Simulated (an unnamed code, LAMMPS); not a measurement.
# Glassy 50SiO2-43CaO-7P2O5 (mol %) (85 atoms): where an added charge goes, part 2 of 3

Aim: add and remove one electron in glassy 50SiO2-43CaO-7P2O5 (mol %) (85 atoms), with atoms held and relaxed, and read trapping energy and localisation.

unnamed code; Kohn-Sham DFT, LDA, PAW (set soft_2), plane waves.

The cell: 15 Si, 13 Ca, 4 P and 53 O. The quench rate of 30 K/ps far exceeds what a furnace or splat quench reaches. The starting topology of bonds comes from the classical model. The Brillouin zone is sampled at Γ only, in a cell whose shortest periodic width is 11 Å.

So far. Step 2 (Single point at the start): The r.m.s. force at the start is 1.3 eV/Å. Step 3 (Relaxation): The relaxation converged after 18 steps, 8.43 eV below its start, with a largest force component of 0.030 eV/Å.

## Step 4: Single point at the relaxed geometry

The electronic structure is read at the final geometry, in a run of its own.

input.yaml

```yaml
crystal:
  lattice:
    - [10.50408, 0.0, 0.0]
    - [0.0, 10.50408, 0.0]
    - [0.0, 0.0, 10.50408]
  atoms:
    - { symbol: Si, position: [0.79235, 0.34251, 0.14478] }
    - { symbol: Si, position: [0.80033, 0.31043, 0.84415] }
    - { symbol: Si, position: [0.18672, 0.99865, 0.05933] }
    - { symbol: Si, position: [0.84514, 0.96965, 0.34883] }
    - { symbol: Si, position: [0.84777, 0.60598, 0.08017] }
    - { symbol: Si, position: [0.25991, 0.23672, 0.35719] }
    [... 73 atom lines left out ...]
    - { symbol: O, position: [0.23868, 0.28424, 0.49982] }
    - { symbol: O, position: [0.31815, 0.07986, 0.06814] }
    - { symbol: O, position: [0.39292, 0.47358, 0.07872] }
    - { symbol: O, position: [0.22505, 0.36351, 0.93555] }
    - { symbol: O, position: [0.93789, 0.53379, 0.9846] }
    - { symbol: O, position: [0.15749, 0.40559, 0.67381] }
kpoints:
  mp_grid: { grid: [1, 1, 1] }
hamiltonian:
  xc: lda
scf:
  occupations: { method: fixed }
output:
  forces: true
  stress: true
  populations: true
  dos:
    method: { smearing: { sigma: 0.1 } }
    de: 0.1
    projected: { site_lists: { Ca: [Ca], O: [O], P: [P], Si: [Si] } }
  eigenvalues: true
  write_density: true
  write_potential: true
  volumetric_format: npy
  elf: true
```

Run with:

```sh
$ dft run input.yaml --threads 4 --pin off --max-ram 8192MiB --backend cpu --events-out ev --progress --plain --runs-dir out
```

Numbers of over 12 decimals in the logs are rounded to 6 here.

Output:

```text
[...]
Crystal: 85 atoms, lattice volume = 1158.975 Å³
Basis set: ecut = 420 eV, 22743 PW (Γ)
Bands: 349, of which v1, the nominal top of the filled ones, is band 264 counted from 1 (263 counted from 0)
Symmetry: 1 space group operations
[...]
k-points: 1
[...]
SCF iter   1: F=—  HF=-64617.924554 eV  |F-HF|=—  |Δ(HF+E_count)|=         —  Δρ=1.36e-2  dr2=1.96e0  ethr=1.77e-3  ⟨swp⟩=7.0  Hψ=1360  notcnv=0  defer=82
[...]
SCF iter  10: F=-64617.361327 eV  HF=-64617.361327 eV  |F-HF|=2.36e-8  |Δ(HF+E_count)|=   4.53e-8  Δρ=1.75e-6  dr2=5.24e-8  ethr=1.89e-11  ⟨swp⟩=30.0  Hψ=4572  notcnv=0
SCF 1 converged in 10 iterations: F = -64617.361327 eV  dr2 = 5.24e-8
[...]
SCF converged after 10 iterations
Free energy (F): -64617.361327 eV
[...]
Internal energy: -64617.361327 eV  (E = F + TS)
E sigma→0 (E₀):  -64617.361327 eV
Fermi energy:    4.056377 eV
[...]
--- Forces (eV/Å), atoms counted from 1 ---
  atom   1  Si     0.01129821    -0.00635281     0.00651418
  atom   2  Si    -0.00278774     0.00929613     0.01298296
  atom   3  Si     0.00535392     0.00622456    -0.00104359
  atom   4  Si     0.00132516     0.02015089    -0.00447205
  atom   5  Si    -0.00345664    -0.00548445     0.00473429
  atom   6  Si    -0.01703973     0.00125982    -0.01710496
  atom   7  Si    -0.02462119     0.00311180    -0.00008121
  atom   8  Si     0.00697640    -0.00247570    -0.01353246
  atom   9  Si    -0.01036814    -0.01580205    -0.00990068
  atom  10  Si    -0.00354246    -0.02813486     0.00122256
  atom  11  Si    -0.00832910     0.00339903    -0.00670457
  atom  12  Si     0.00562172     0.00402905    -0.00461925
  atom  13  Si     0.00720603     0.00688942    -0.00678498
  atom  14  Si     0.00745042    -0.01650613     0.00588557
[...]
atom  84  O     -0.00716230     0.00197357    -0.00397081
  atom  85  O      0.00848354    -0.01766200    -0.00689143
  max |Σ_I F_I| component: 9.19e-5 eV/Å
--- Stress (GPa, compression-positive) ---
       -5.321221       1.552599      -0.755284
        1.552599      -1.874053       0.139482
       -0.755284       0.139482      -1.110129
  P = ⅓ Tr σ = -2.7685 GPa (-27.685 kbar)
--- Band table (eV) ---
[...]
--- Löwdin populations: 85 sites ---
  site symbol       q [e]
     0     Si      2.3710
     1     Si      2.4394
     2     Si      2.3488
[...]
84      O      6.9378
  spilling = 0.015523 (of n_electrons = 528.000000)
```

Run time: 34 s. Hardware: 4 threads of Arm Neoverse N1, shared host; peak memory 1.3 GiB; 2.2 min of CPU time.

Read from the output:

- free energy: -64617.3613 eV
- free energy per atom: -760.2043 eV/atom
- SCF cycles: 10
- pressure: -2.768 GPa
- r.m.s. force component: 0.00832 eV/Å
- longest force: 0.04328 eV/Å
- Fermi energy: 4.056 eV
- gap (highest filled to lowest empty level): 3.974 eV
- spilling of the projection: 0.01552

Löwdin charges by element and coordination (they lack the spilled electrons, 0.096 e an atom on average):

| element | coordination | atoms | mean charge (e) | spread | least | most |
| --- | --- | --- | --- | --- | --- | --- |
| Ca | all | 13 | 1.74 | 0.0154 | 1.72 | 1.77 |
| Ca | 4 | 1 | 1.75 | 0 | 1.75 | 1.75 |
| Ca | 5 | 3 | 1.75 | 0.0186 | 1.73 | 1.77 |
| Ca | 6 | 9 | 1.74 | 0.0126 | 1.72 | 1.76 |
| O | all | 53 | -0.896 | 0.0963 | -1.04 | -0.750 |
| O | 2 | 18 | -0.822 | 0.0824 | -0.975 | -0.750 |
| O | 3 | 27 | -0.916 | 0.0783 | -1.02 | -0.798 |
| O | 4 | 8 | -0.992 | 0.0507 | -1.04 | -0.867 |
| P | all | 4 | 2.12 | 0.0308 | 2.08 | 2.16 |
| Si | all | 15 | 1.64 | 0.0551 | 1.56 | 1.73 |

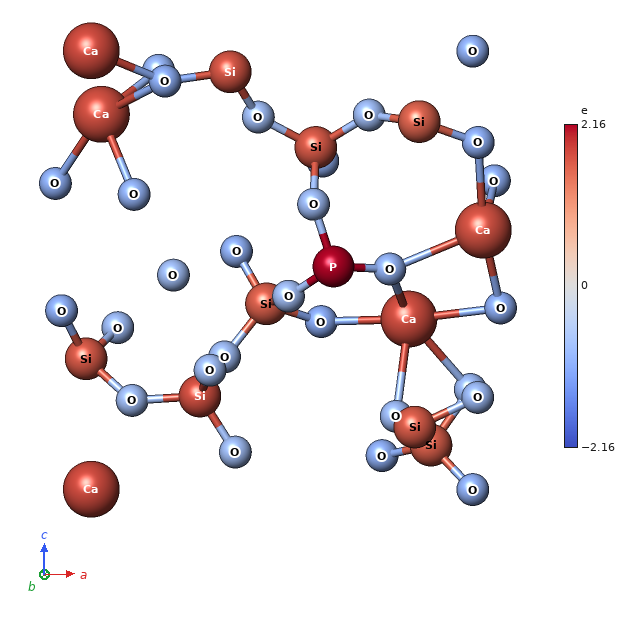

Atoms coloured by Löwdin charge. Drawn is a slice 5 Å thick, seen along the normal of the ac plane. Bonds to atoms that aren't drawn are left out.

States in the cell by windows of 1 eV, zero at the Fermi level; the larger projections on atomic orbitals stand beside the total:

```
from (eV)  to (eV)  total   O p  Si p   O s
      -18      -17   19.2   0.5   1.6  12.7
      -17      -16   35.2   0.9   2.7  25.0
      -16      -15   10.2   0.2   1.3   7.4
      -15      -10    0.0   0.0   0.0   0.0
      -10       -9    6.2   3.9   0.3   0.5
       -9       -8    9.9   6.6   0.7   0.7
       -8       -7   12.0   8.4   1.4   0.7
       -7       -6   17.1  12.2   2.2   1.2
       -6       -5   15.4  11.3   1.4   1.1
       -5       -4   43.9  34.2   3.1   2.8
       -4       -3   44.2  37.9   2.2   1.6
       -3       -2   60.7  55.5   1.4   0.8
       -2       -1   60.6  56.7   1.0   0.4
       -1        0   47.4  45.3   0.5   0.2
        0        1    0.8   0.8   0.0   0.0
        1        3    0.0   0.0   0.0   0.0
        3        4    1.7   0.0   0.0   0.3
        4        5    2.9   0.1   0.1   0.2
```

With fixed occupations the program's Fermi level is the highest filled level; weight inside the gap is the broadening of levels at its edges.

Between -26 and -18 eV lie 119 more states.

The stored curve holds about 502 of the 528 electrons; the rest, give or take the few that broadening carries across the Fermi level, lie in deeper levels below its range.

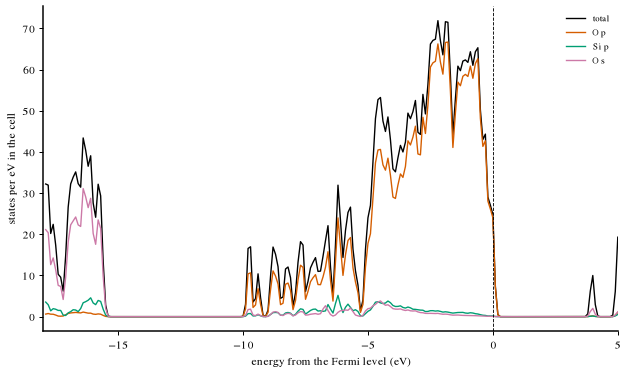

Total and projected density of states, with the broadening of the input.

The levels nearest the highest filled one (over half full), pooled over k-points and spins:

```csv
level less the highest filled one (eV),occupation
-0.315,2
-0.285,2
-0.208,2
-0.0998,2
-0.0401,2
0,2
3.97,0
5.00,0
5.04,0
5.30,0
5.57,0
5.65,0
```

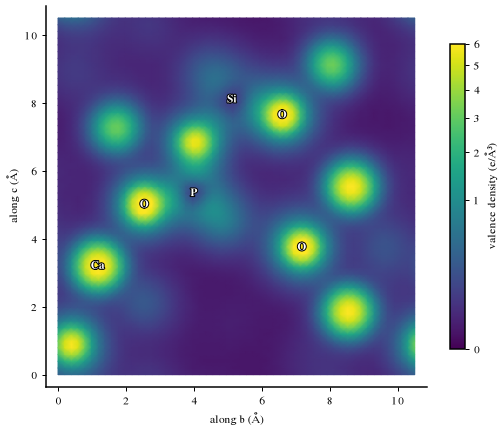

Valence density in the bc plane at fractional x = 0.593, with atoms of Si and Ca and P and O within 0.2 Å of it. It is the smooth field of the valence electrons, not physical close to the nuclei. The colour scale is stretched toward low values.

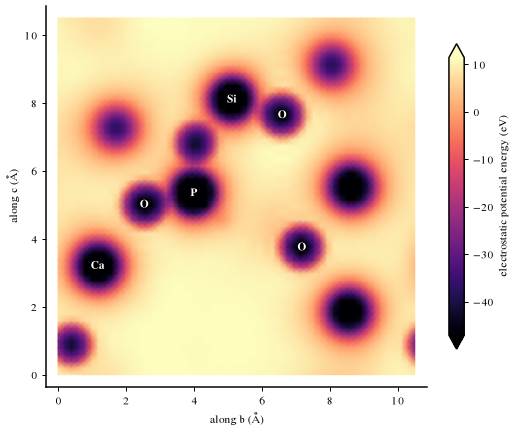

Electrostatic potential energy in the bc plane at fractional x = 0.593, with atoms of Si and Ca and P and O within 0.2 Å of it. With pseudopotentials it is smooth inside the atoms' cores, unlike the true potential.

Between filled and empty levels lie 3.97 eV (at Γ alone); a local or semilocal functional tends to put such gaps too low. In a disordered cell it changes from sample to sample, and tail or defect levels can set it. Mean Löwdin charges: Ca +1.74, O -0.90, P +2.12, Si +1.64 e (they miss 1.6 % of the electrons, so they add up to more than the cell's charge).

## Step 5: An extra electron, atoms held

The electron count changes by one with the atoms held: a vertical process, on a uniform background, with spin and a narrow Fermi–Dirac smearing. Its energy against the neutral cell hangs on the program's zero of potential.

input.yaml

```yaml
crystal:
  lattice:
    - [10.50408, 0.0, 0.0]
    - [0.0, 10.50408, 0.0]
    - [0.0, 0.0, 10.50408]
  atoms:
    [... the 85 atom lines of step 4 ...]
total_charge: -1
kpoints:
  mp_grid: { grid: [1, 1, 1] }
hamiltonian:
  xc: lda
scf:
  occupations: { method: fermi_dirac, width: 0.01 }
  lower_state_search: "off"
output:
  forces: true
  stress: true
  populations: true
  dos:
    method: { smearing: { sigma: 0.08 } }
    de: 0.1
    projected: { site_lists: { Ca: [Ca], O: [O], P: [P], Si: [Si] } }
  eigenvalues: true
  write_density: true
  write_potential: true
  volumetric_format: npy
magnetization:
  spin_polarized: true
  initial_magnetization: 1
```

Output:

```text
[...]
Crystal: 85 atoms, lattice volume = 1158.975 Å³
Basis set: ecut = 420 eV, 22743 PW (Γ)
Bands: 350, of which v1, the nominal top of the filled ones, is band 265 counted from 1 (264 counted from 0)
Symmetry: 1 space group operations
[...]
k-points: 1
[...]
Starting moments: Σ|m| = 1 μB on 85 of 85 sites
[...]
SCF iter   1: F=—  HF=-64669.998442 eV  |F-HF|=—  |Δ(HF+E_count)|=         —  Δρ=4.21e-2 (↑4.21e-2 ↓4.14e-2)  dr2=1.73e2  dr2_m=7.96e-2  M=1.000 μB ∫|m|=1.047 μB  β_m=1.00  ethr=3.10e-3  ⟨swp⟩=11.0  Hψ=4234  notcnv=0  defer=82
[...]
spin=Collinear: Resta preconditioning applied to the charge; magnetization (m = ρ↑ − ρ↓) channel mixes plain (no charge-response kernel on spin).
SCF iter   2: F=—  HF=-64638.216771 eV  |F-HF|=—  |Δ(HF+E_count)|=         —  Δρ=2.72e-2 (↑2.68e-2 ↓2.72e-2)  dr2=7.99e1  dr2_m=3.94e-2  M=0.999 μB ∫|m|=1.092 μB  β_m=0.30  ethr=3.10e-3  ⟨swp⟩=3.5  Hψ=1365  notcnv=0  defer=151
[...]
SCF iter   8: F=—  HF=-64609.343681 eV  |F-HF|=—  |Δ(HF+E_count)|=   2.88e-3  Δρ=5.39e-4 (↑5.16e-4 ↓5.39e-4)  dr2=9.43e-3  dr2_m=1.48e-3  M=0.996 μB ∫|m|=1.020 μB  β_m=0.30  ethr=8.19e-6  ⟨swp⟩=4.5  Hψ=1178  notcnv=0  defer=161
[...]
spin-set hold released at iteration 8 (site moments contracting): the magnetisation degrees of freedom join the quasi-Newton model from the next iteration; the mixer history was flushed
SCF iter   9: F=—  HF=-64609.344622 eV  |F-HF|=—  |Δ(HF+E_count)|=   9.41e-4  Δρ=3.72e-4 (↑3.63e-4 ↓3.72e-4)  dr2=5.85e-3  dr2_m=7.54e-4  M=0.996 μB ∫|m|=1.023 μB  β_m=0.65  ethr=1.78e-6  ⟨swp⟩=2.0  Hψ=546  notcnv=0  defer=161
SCF iter  10: F=—  HF=-64609.346484 eV  |F-HF|=—  |Δ(HF+E_count)|=   1.86e-3  Δρ=1.35e-4 (↑1.35e-4 ↓1.30e-4)  dr2=1.34e-3  dr2_m=5.93e-6  M=0.998 μB ∫|m|=1.030 μB  β_m=0.66  ethr=1.11e-6  ⟨swp⟩=4.0  Hψ=902  notcnv=0  defer=161
[...]
SCF iter  15: F=—  HF=-64609.348391 eV  |F-HF|=—  |Δ(HF+E_count)|=   1.76e-7  Δρ=2.28e-6 (↑2.23e-6 ↓2.28e-6)  dr2=3.29e-7  dr2_m=2.53e-9  M=0.998 μB ∫|m|=1.031 μB  β_m=0.80  ethr=3.53e-10  ⟨swp⟩=2.0  Hψ=1051  notcnv=0  defer=161
SCF iter  16: F=-64609.348391 eV  HF=-64609.348391 eV  |F-HF|=8.00e-9  |Δ(HF+E_count)|=   1.57e-8  Δρ=8.59e-7 (↑8.59e-7 ↓7.98e-7)  dr2=5.05e-8  dr2_m=5.25e-10  M=0.998 μB ∫|m|=1.031 μB  ethr=1.89e-11  ⟨swp⟩=31.5  Hψ=8342  notcnv=0
SCF 1 converged in 16 iterations: F = -64609.348391 eV  dr2 = 5.05e-8
[...]
SCF converged after 16 iterations
Magnetization: 0.9981 μB (264.9990 up, 264.0010 down)
Absolute magnetization: 1.0339 μB (∫|ρ↑−ρ↓|, with the PAW one-centre terms)
[...]
Per-site moments (μB) at R_I (Å): [(0.000959709, 0.645606), (0.00115777, 0.659423), (0.000834745, 0.655620), (0.00124587, 0.661431), (0.000965142, 0.649458), [...]
Free energy (F): -64609.348391 eV
[...]
Internal energy: -64609.348238 eV  (E = F + TS)
E sigma→0 (E₀):  -64609.348315 eV
Entropy (-TS):   -0.000152 eV (-0.002 meV/atom)
Fermi energy:    8.075940 eV
[...]
Σ components = -64609.348391   (vs F -64609.348391, Δ=0.00e0)
--- Forces (eV/Å), atoms counted from 1 ---
  atom   1  Si    -0.05384008    -0.06667320    -0.05194397
  atom   2  Si    -0.09340586    -0.24536147    -0.13275196
  atom   3  Si    -0.06420714     0.08855122    -0.07774664
  atom   4  Si    -0.11676615    -0.01717522     0.03791645
[...]
atom  85  O      0.01435672     0.00548409    -0.00997311
  max |Σ_I F_I| component: 1.25e-4 eV/Å
--- Stress (GPa, compression-positive) ---
       -5.193695       1.453280      -0.753879
        1.453280      -1.824681       0.121482
       -0.753879       0.121482      -1.189067
  P = ⅓ Tr σ = -2.7358 GPa (-27.358 kbar)
--- Band table (eV) ---
[...]
--- Löwdin populations: 85 sites ---
  site symbol       q [e]    m [muB]
     0     Si      2.3800     0.0058
     1     Si      2.4488     0.0078
     2     Si      2.3584     0.0073
[...]
84      O      6.9413     0.0021
  spilling = 0.015708 (of n_electrons = 529.000000)
```

Run time: 83 s. Hardware: 4 threads; peak memory 2.2 GiB.

An extra electron, atoms held: the energy stands 8.01 eV above that of the reference, with a moment of 1.00 μB.

The levels nearest the highest filled one (over half full), pooled over k-points and spins:

| level less the highest filled one (eV) | occupation |
| --- | --- |
| -4.01 | 1 |
| -3.88 | 1 |
| -3.87 | 1 |
| 0 | 0.999 |
| 0.139 | 0.001 |
| 1.02 | 0 |
| 1.11 | 0 |
| 1.21 | 0 |

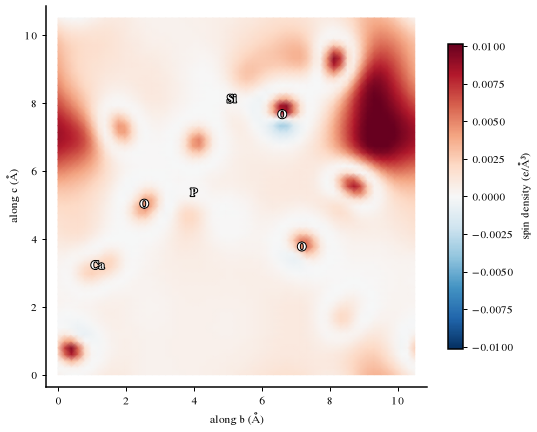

Spin density in the bc plane at fractional x = 0.593, with atoms of Si and Ca and P and O within 0.2 Å of it.

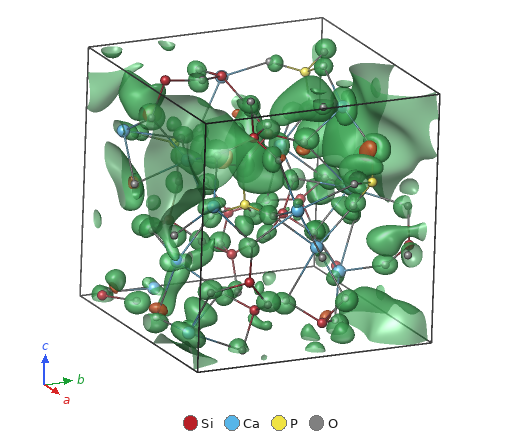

Surfaces of spin density = ±0.0017 e/Å³, which hold about 50 % of the integral of its size. The two colours are the two signs. Bonds to atoms that aren't drawn are left out.

## Step 6: An extra electron, atoms relaxed

The atoms now respond to the charge; the energy gained comes from screening by the atoms, from trapping if the charge localises, and from any strain left in the reference.

input.yaml, the sections that differ from step 5:

```yaml
output:
  forces: true
relax:
  f_tol: 0.05
  max_steps: 90
# crystal, total_charge, kpoints, hamiltonian, scf, magnetization: as in step 5
```

Output:

```text
[...]
Crystal: 85 atoms, lattice volume = 1158.975 Å³
Basis set: ecut = 420 eV, 22743 PW (Γ)
Bands: 350, of which v1, the nominal top of the filled ones, is band 265 counted from 1 (264 counted from 0)
Symmetry: 1 space group operations
[...]
k-points: 1
[...]
Starting moments: Σ|m| = 1 μB on 85 of 85 sites
[...]
SCF iter   1: F=—  HF=-64669.998447 eV  |F-HF|=—  |Δ(HF+E_count)|=         —  Δρ=4.21e-2 (↑4.21e-2 ↓4.14e-2)  dr2=1.73e2  dr2_m=7.96e-2  M=1.000 μB ∫|m|=1.047 μB  β_m=1.00  ethr=3.10e-3  ⟨swp⟩=11.0  Hψ=4234  notcnv=0  defer=82
[...]
SCF iter   2: F=—  HF=-64638.216760 eV  |F-HF|=—  |Δ(HF+E_count)|=         —  Δρ=2.72e-2 (↑2.68e-2 ↓2.72e-2)  dr2=7.99e1  dr2_m=3.94e-2  M=0.999 μB ∫|m|=1.092 μB  β_m=0.30  ethr=3.10e-3  ⟨swp⟩=3.5  Hψ=1365  notcnv=0  defer=151
[...]
SCF iter   8: F=—  HF=-64609.345514 eV  |F-HF|=—  |Δ(HF+E_count)|=   1.04e-3  Δρ=5.39e-4 (↑5.15e-4 ↓5.39e-4)  dr2=9.42e-3  dr2_m=1.48e-3  M=0.996 μB ∫|m|=1.020 μB  β_m=0.30  ethr=8.19e-6  ⟨swp⟩=4.0  Hψ=1252  notcnv=0  defer=161
[...]
SCF iter  13: F=-64609.348389 eV  HF=-64609.348390 eV  |F-HF|=5.41e-7  |Δ(HF+E_count)|=   8.48e-6  Δρ=8.32e-6 (↑6.73e-6 ↓8.32e-6)  dr2=4.26e-6  dr2_m=1.46e-7  M=0.998 μB ∫|m|=1.031 μB  ethr=1.18e-8  ⟨swp⟩=4.0  Hψ=1743  notcnv=0
SCF 1 converged in 13 iterations: F = -64609.348389 eV  dr2 = 4.26e-6
[...]
relax step   1: F+E_penalty+E_count = -64609.34838946 eV  Δ(F+E_penalty+E_count) = +0.000e0 eV  max|allowed force component| = 3.229e-1 eV/Å  Δτ_max = 0.0000 Å  (13 SCF iters, dr2 threshold 6.25e-5 eV, accepted)
[... from here on, the SCF cycles and remarks between the steps are left out ...]
relax step   2: F+E_penalty+E_count = -64609.42599023 eV  Δ(F+E_penalty+E_count) = -7.760e-2 eV  max|allowed force component| = 2.762e-1 eV/Å  Δτ_max = 0.0645 Å  (7 SCF iters, dr2 threshold 6.52e-6 eV, accepted)
relax step   3: F+E_penalty+E_count = -64609.45016583 eV  Δ(F+E_penalty+E_count) = -2.418e-2 eV  max|allowed force component| = 2.317e-1 eV/Å  Δτ_max = 0.0584 Å  (7 SCF iters, dr2 threshold 4.77e-6 eV, accepted)
relax step   4: F+E_penalty+E_count = -64609.44122450 eV  Δ(F+E_penalty+E_count) = +8.941e-3 eV  max|allowed force component| = 2.522e-1 eV/Å  Δτ_max = 0.2000 Å  (7 SCF iters, dr2 threshold 3.78e-5 eV, rejected (line search))
relax step   5: F+E_penalty+E_count = -64609.47419532 eV  Δ(F+E_penalty+E_count) = -2.403e-2 eV  max|allowed force component| = 8.662e-2 eV/Å  Δτ_max = 0.0974 Å  (9 SCF iters, accepted)
relax step   6: F+E_penalty+E_count = -64609.48171166 eV  Δ(F+E_penalty+E_count) = -7.516e-3 eV  max|allowed force component| = 5.033e-2 eV/Å  Δτ_max = 0.1000 Å  (9 SCF iters, accepted)
relax step   7: F+E_penalty+E_count = -64609.48441404 eV  Δ(F+E_penalty+E_count) = -2.702e-3 eV  max|allowed force component| = 5.218e-2 eV/Å  Δτ_max = 0.0721 Å  (8 SCF iters, accepted)
relax step   8: F+E_penalty+E_count = -64609.48582172 eV  Δ(F+E_penalty+E_count) = -1.408e-3 eV  max|allowed force component| = 3.577e-2 eV/Å  Δτ_max = 0.0258 Å  (7 SCF iters, accepted)
SCF converged after 7 iterations
Magnetization: 1.0000 μB (265.0000 up, 264.0000 down)
Absolute magnetization: 1.0341 μB (∫|ρ↑−ρ↓|, with the PAW one-centre terms)
[...]
Per-site moments (μB) at R_I (Å): [(0.000506371, 0.645167), (0.0011705, 0.661014), (0.000435073, 0.655139), (0.00107727, 0.661571), (0.000536647, 0.649395), [...]
Free energy (F): -64609.485822 eV
[...]
Internal energy: -64609.485822 eV  (E = F + TS)
E sigma→0 (E₀):  -64609.485822 eV
Entropy (-TS):   -0.000000 eV (-0.000 meV/atom)
Fermi energy:    7.852689 eV
[...]
Σ components = -64609.485822   (vs F -64609.485822, Δ=0.00e0)
--- Forces (eV/Å), atoms counted from 1 ---
  atom   1  Si    -0.00242783     0.00740391     0.01188754
  atom   2  Si    -0.00602307     0.01445156     0.01858017
  atom   3  Si     0.00822998     0.02431596     0.00248292
  atom   4  Si    -0.01469871     0.01763598    -0.00558831
[...]
atom  85  O      0.01286849    -0.00054082    -0.00392784
  max |Σ_I F_I| component: 2.31e-4 eV/Å
--- Relaxed structure (8 steps of the walk, 7 accepted, 0 SCFs on fresh bases) ---
  F+E_penalty+E_count = -64609.48582172 eV   max|allowed force component| = 3.577e-2 eV/Å
  atoms:
    - { symbol: Si, position: [0.792672, 0.340889, 0.144304] }
    - { symbol: Si, position: [0.800844, 0.318445, 0.841433] }
    - { symbol: Si, position: [0.183600, 1.000184, 0.059735] }
    - { symbol: Si, position: [0.843929, 0.968395, 0.344800] }
[...]
- { symbol: O, position: [0.159278, 0.405872, 0.672597] }
```

The job ended after 4.2 min (4 threads; peak memory 2.2 GiB).

The relaxation converged after 8 steps, 0.137 eV below its start, with a largest force component of 0.036 eV/Å.

An extra electron, atoms relaxed: the energy stands 7.88 eV above that of the reference, with a moment of 1.00 μB.

(Continued in part 3 of 3.)

[Logs are printed without paths, hosts, clocks, repeated set-up lines and the standing remarks that a program may print on its own settings, such as how far it seeks lower states.]

[Hosts, paths, dates, database ids (printed as entryN), source tags and the programs' standing remarks are cut or masked in the printed files.]
